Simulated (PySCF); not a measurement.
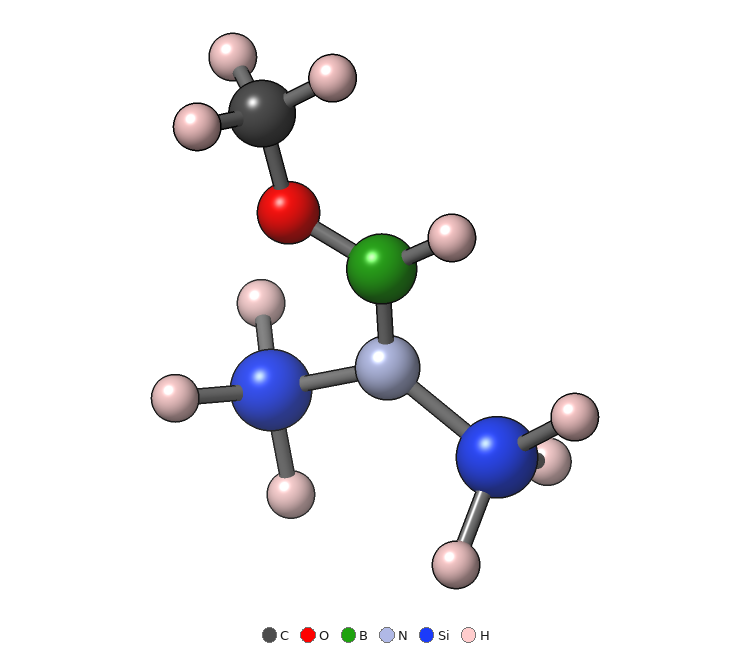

A ball-and-stick model of a molecule. Every bond is drawn as one stick, whatever its order.

Computed geometry: GFN2-xTB optimisation. No frequency run is at hand to confirm it as a minimum.

Description:

It has 16 atoms: 1 carbon, 10 hydrogen, 1 boron, 1 nitrogen, 1 oxygen and 2 silicon (CH10BNOSi2). Its SMILES string is `COBN([SiH3])[SiH3]`. It has no ring. Among its groups: Si–H bond, Si–N bond, B–H bond. Coordination: 1 C tetrahedral; 1 O bent; 1 B trigonal planar; 1 N trigonal planar; 2 Si tetrahedral.

The parts below concern this one geometry. Atoms keep their numbers from picture to picture.

**Spin–spin coupling**

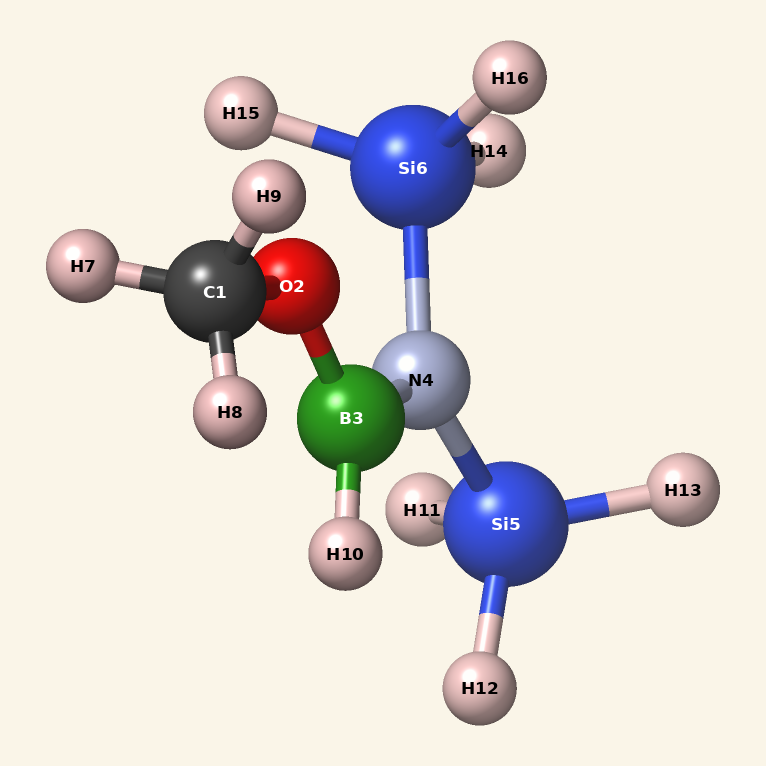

No frequency run is at hand to confirm it as a minimum. Method: B3LYP/pcJ-1 indirect spin-spin coupling, non-relativistic, gas phase (PySCF 2.14.0). Isotopes: 11B, 13C, 1H, 15N, 17O, 29Si.

Give the spin–spin coupling constants of these pairs, with the number of bonds between them: B3/Si5, N4/H13, Si5/Si6, Si5/H10.

```
    pair  bonds apart  J (Hz)
 B3, Si5            2    −5.7
 N4, H13            2    −4.4
Si5, Si6            2     3.4
Si5, H10            3    −4.9
```

**Quadrupole coupling**

No frequency run is at hand to confirm it as a minimum. Electric field gradients from the ground-state density, B3LYP/pcJ-1 (PySCF 2.14.0), non-relativistic apart from any core potentials.

Give the largest field-gradient component, the quadrupole coupling constant and the asymmetry for 17O at O2 (Q = −25.6 mb), 11B at B3 (Q = 40.59 mb), 14N at N4 (Q = 20.44 mb).

```json
{"atom": "O2", "V_zz (a.u.)": "1.562", "e²qQ/h (MHz)": "−9.40", "η": "0.05"}
{"atom": "B3", "V_zz (a.u.)": "0.324", "e²qQ/h (MHz)": "3.09", "η": "0.40"}
{"atom": "N4", "V_zz (a.u.)": "−0.305", "e²qQ/h (MHz)": "−1.46", "η": "0.48"}
```

**Dipole moment**

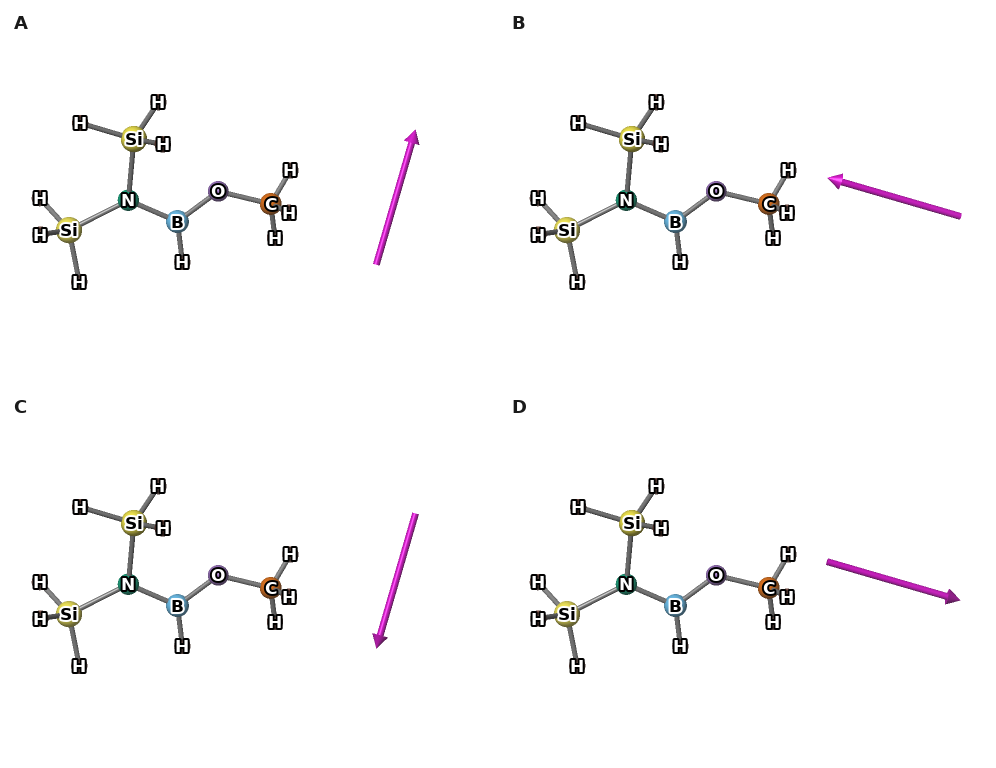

The same molecule four times, each with an arrow. No frequency run is at hand to confirm it as a minimum. Properties computed with B3LYP/pcJ-1, gas phase (PySCF 2.14.0).

Question: Which arrow points along the dipole moment, from the negative to the positive end?

Answer: D. The dipole moment is 1.60 D.

The geometry is semi-empirical. Around B, Si such bond lengths and angles can be off by a tenth of an ångström or more and by several degrees, and values that hang on the shape move with them.

The B3LYP/pcJ-1 indirect spin-spin coupling run behind this (16 atoms in its input) took 65 s on one thread (processor not recorded).
